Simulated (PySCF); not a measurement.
# Run report: BCl3, geometry relaxation

- system: BCl3, SMILES ClB(Cl)Cl
- method: B3LYP/cc-pVTZ tight geometry optimisation and Hessian, gas phase (PySCF 2.14.0)

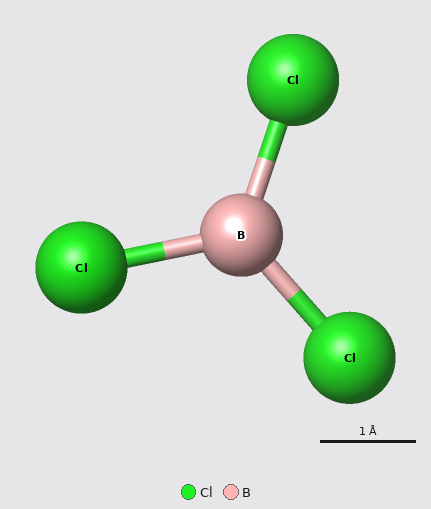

*The input geometry (ball-and-stick view, seen on its broad side).*

Bond lengths as drawn: B–Cl 1.72 Å.

## Input file
```
{"job": {"xc": "B3LYP", "basis": "cc-pVTZ", "grid": 2, "temperatures": [500, 700], "j": false, "conv": 1e-11, "kind": "geom"}, "charge": 0, "multiplicity": 1}
Cl    -0.848929    -1.489165    -0.018426
B      0.010280     0.004863    -0.022902
Cl    -0.853821     1.495682    -0.002752
Cl     1.733407     0.007711    -0.047336
```

The first line tells a small driver script what to run in PySCF; the rest is the geometry in Å.

Run on 1 CPU thread, shared host.

Command:
```bash
OMP_NUM_THREADS=1 python <driver script> task.json out
```

## What the program printed
```
step   0  E = -38250.6159100 eV  max force = 0.75001
step   1  E = -38250.6416281 eV  max force = 0.18859
step   2  E = -38250.6435578 eV  max force = 0.01143
step   3  E = -38250.6435650 eV  max force = 0.00059
step   4  E = -38250.6435650 eV  max force = 0.00059
step   5  E = -38250.6435650 eV  max force = 0.00013
harmonic wavenumbers (cm-1): 253.3 253.3 452.5 467.1 935.8 936.2
```

## Trajectory as extended XYZ (Å, eV, eV/Å), 6 frames, from step=0 to step=5
```
4
Properties=species:S:1:pos:R:3:forces:R:3 step=0 energy=-38250.61591
Cl   -0.8489   -1.4892   -0.0184   -0.3726  -0.6475   0.0018
B     0.0103    0.0049   -0.0229   -0.0006  -0.0043   0.0003
Cl   -0.8538    1.4957   -0.0028   -0.3768   0.6504   0.0086
Cl    1.7334    0.0077   -0.0473    0.7500   0.0014  -0.0107
4
Properties=species:S:1:pos:R:3:forces:R:3 step=1 energy=-38250.64163
Cl   -0.8648   -1.5168   -0.0184    0.0930   0.1618  -0.0005
B     0.0103    0.0047   -0.0228    0.0006   0.0026  -0.0002
Cl   -0.8698    1.5233   -0.0024    0.0949  -0.1639  -0.0022
Cl    1.7654    0.0078   -0.0478   -0.1886  -0.0005   0.0029
4
Properties=species:S:1:pos:R:3:forces:R:3 step=2 energy=-38250.64356
Cl   -0.8617   -1.5112   -0.0184    0.0059   0.0104  -0.0001
B     0.0103    0.0048   -0.0229   -0.0003  -0.0006   0.0001
Cl   -0.8666    1.5178   -0.0025    0.0058  -0.0098  -0.0002
Cl    1.7589    0.0078   -0.0477   -0.0114   0.0000   0.0003
4
Properties=species:S:1:pos:R:3:forces:R:3 step=3 energy=-38250.64356
Cl   -0.8614   -1.5109   -0.0184   -0.0003  -0.0005   0.0000
B     0.0103    0.0048   -0.0229    0.0002   0.0006   0.0000
Cl   -0.8664    1.5174   -0.0025    0.0000   0.0000  -0.0001
Cl    1.7585    0.0078   -0.0477    0.0001  -0.0001   0.0001
4
Properties=species:S:1:pos:R:3:forces:R:3 step=4 energy=-38250.64356
Cl   -0.8614   -1.5109   -0.0184   -0.0003  -0.0005   0.0000
B     0.0103    0.0048   -0.0229    0.0002   0.0006   0.0000
Cl   -0.8664    1.5174   -0.0025    0.0000   0.0000  -0.0001
Cl    1.7585    0.0078   -0.0477    0.0001  -0.0001   0.0001
4
Properties=species:S:1:pos:R:3:forces:R:3 step=5 energy=-38250.64356
Cl   -0.8615   -1.5109   -0.0184    0.0000   0.0000  -0.0001
B     0.0103    0.0048   -0.0229    0.0000   0.0000   0.0000
Cl   -0.8664    1.5174   -0.0025    0.0000   0.0000  -0.0001
Cl    1.7585    0.0078   -0.0477    0.0000  -0.0001   0.0001
```

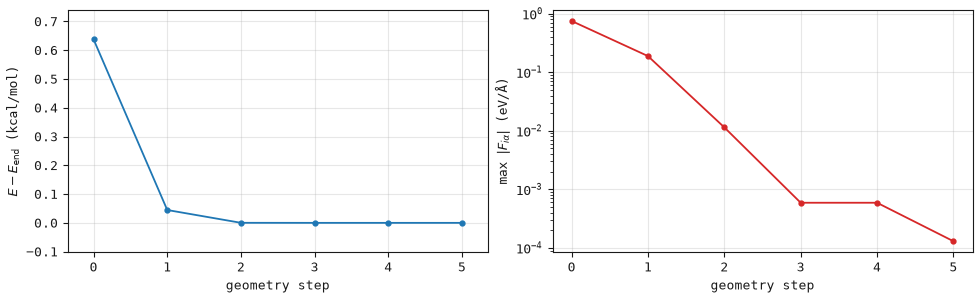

*Progress of the relaxation, step by step (steps are counted from 0).*

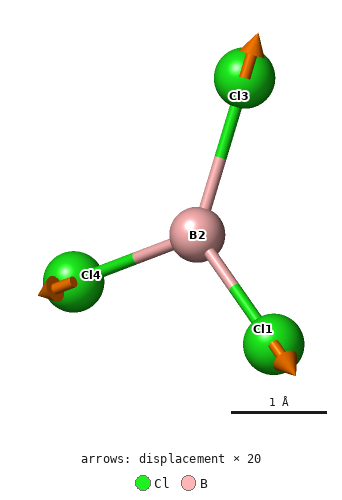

*The starting structure with the displacements as orange arrows, magnified 20 times (ball-and-stick view, seen at a tilt). The two geometries are laid on each other by the best rigid fit.*

The largest moves after the best rigid fit, 0.025 Å, are those of Cl1, Cl3 and Cl4. B stays in place. Among the contacts that change: B2–Cl3 1.723 → 1.748 Å. The energy falls by 0.64 kcal/mol in 5 geometry steps. Largest force component: 0.75 eV/Å at the start, 0.00013 eV/Å at the end. (Atoms are counted from 1 in the order of the input.)

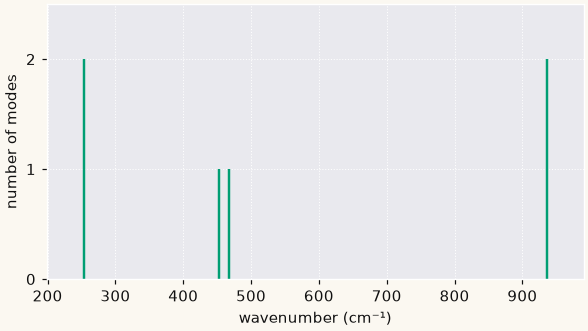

*Harmonic vibrational wavenumbers from the force constants; neighbouring modes closer than 3 cm⁻¹ are counted in one stick.*

6 modes from 253 to 936 cm⁻¹, none imaginary.

## Results in brief

| quantity | value |
| --- | --- |
| outcome | converged |
| wavenumbers, lowest and highest | 253 and 936 cm⁻¹ |
| wall time | 4.1 min |
| peak memory | 0.55 GiB |

Hardware used: one thread of Intel Xeon Platinum 8259CL. The machine was shared with other jobs.
